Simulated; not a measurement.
C$_{2}$H$_{4}$BrGeN (SMILES N#C[CH2][GeH2][Br])

Input file:

```
crystal:
  periodic: [false, false, false]
  atoms:
    - { symbol: "N", position_ang: [2.4549, 1.1835, -0.0117] }
    - { symbol: C, position_ang: [1.6319, 0.3775, 0.0984] }
    - { symbol: C, position_ang: [0.5912, -0.6419, 0.2379] }
    - { symbol: Ge, position_ang: [-1.123, 0.0958, -0.3111] }
    - { symbol: Br, position_ang: [-1.6859, 1.8805, 1.0738] }
    - { symbol: H, position_ang: [0.5307, -0.9669, 1.2969] }
    - { symbol: H, position_ang: [0.8393, -1.5131, -0.4025] }
    - { symbol: H, position_ang: [-2.2114, -1.0024, -0.2034] }
    - { symbol: H, position_ang: [-1.0277, 0.5869, -1.7782] }
basis:
  gaussian:
    orbitals: def2-SVP
hamiltonian:
  xc: r2scan0
output:
  orbitals: {}
  forces: true
```

Run with:

```sh
python methods.py
```

Not at a stationary point (largest force 0.9 eV/Å).

Method: SCF r2SCAN0, Gaussian basis.

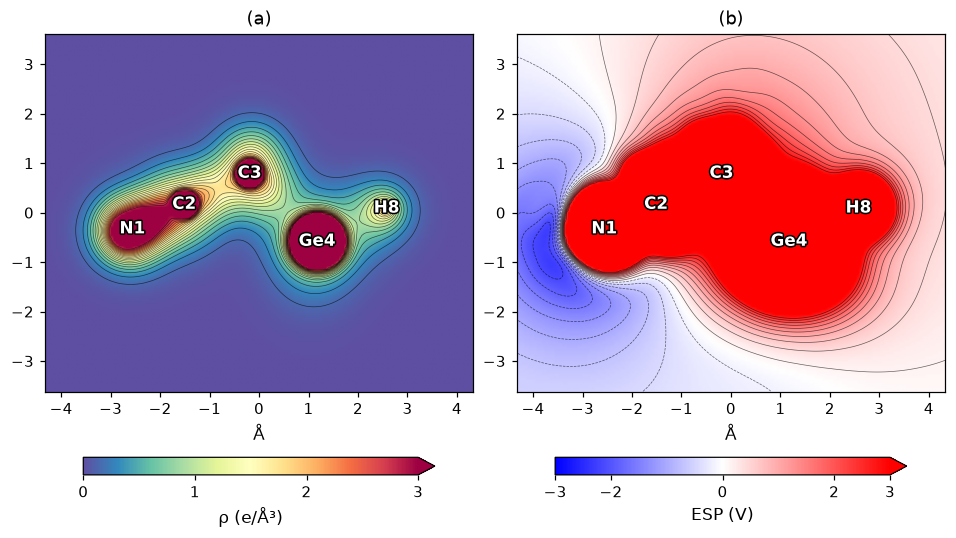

Figure 1. (a) total electron density; (b) molecular electrostatic potential on the plane of atoms C2, C3 and Ge4.

What does the map show?

- Atoms in the plane: N, C, Ge and H.
- C–N (1.16 Å): the density is about 3.5 e/Å³ at the midpoint.
- C–C (1.46 Å): the density is about 1.8 e/Å³ at the midpoint.
- C–Ge (1.95 Å): the density is about 0.89 e/Å³ at the midpoint.
- Ge–H (1.55 Å): ρ at the midpoint is about 1 e/Å³.
- In this plane, outside the dense part of the molecule, the potential is most negative (−2.3 V) near N1.

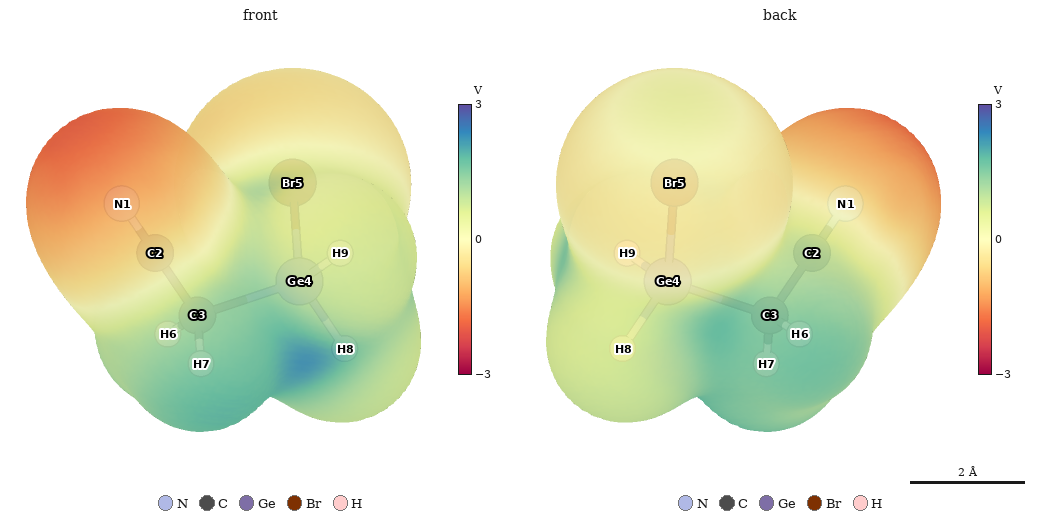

Figure 2. The molecular electrostatic potential painted on the density surface at 0.002 e/bohr³, seen from the front and from behind; red is negative and blue positive.

Which sites attract a positive test charge, and which a negative one?

A positive charge is drawn to the negative regions and a negative charge to the positive ones. The most negative region (about −1.9 V) lies over N1, the most positive (about +2.2 V) over Ge4. Br5 shows a σ-hole: about +0.3 V at the tip opposite its bond, against about −0.4 V on its flanks. N1 is a likely acceptor of a hydrogen bond.

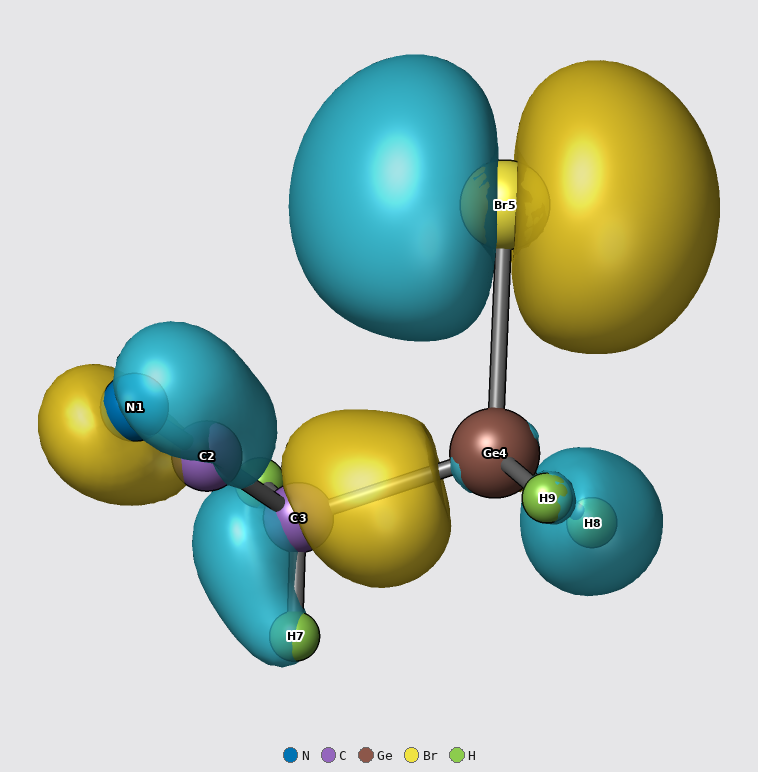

Figure 3. The HOMO−1 at ±0.08 Å⁻³ᐟ² (yellow and cyan are the two phases), seen at a tilt.

Describe this orbital and give its energy.

It lies mainly on Br5 (about 75 %), Ge4 (about 5 %) and C3 (about 5 %); largely a lone pair of Br5. Its energy is −8.70 eV.

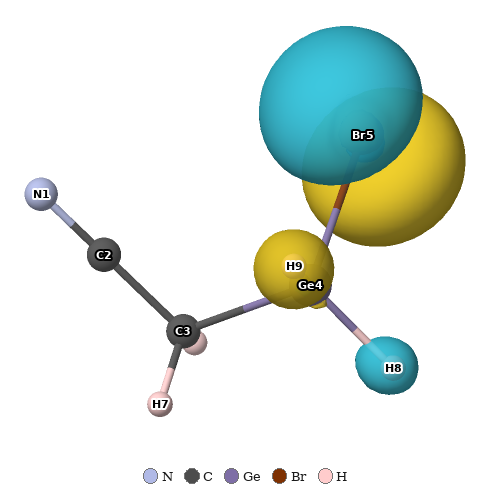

Figure 4. The HOMO at ±0.15 Å⁻³ᐟ² (yellow and cyan are the two phases), seen at a tilt.

Where does this orbital lie, and at what energy?

It lies mainly on Br5 (about 85 %) and Ge4 (about 10 %); largely a lone pair of Br5. Its energy is −8.68 eV.

Time and hardware: the run behind this (9 atoms in its input) took 12 s of wall time on one thread of Intel Xeon Platinum 8259CL (Skylake/Cascade Lake). The host was shared, and the program was a development build.
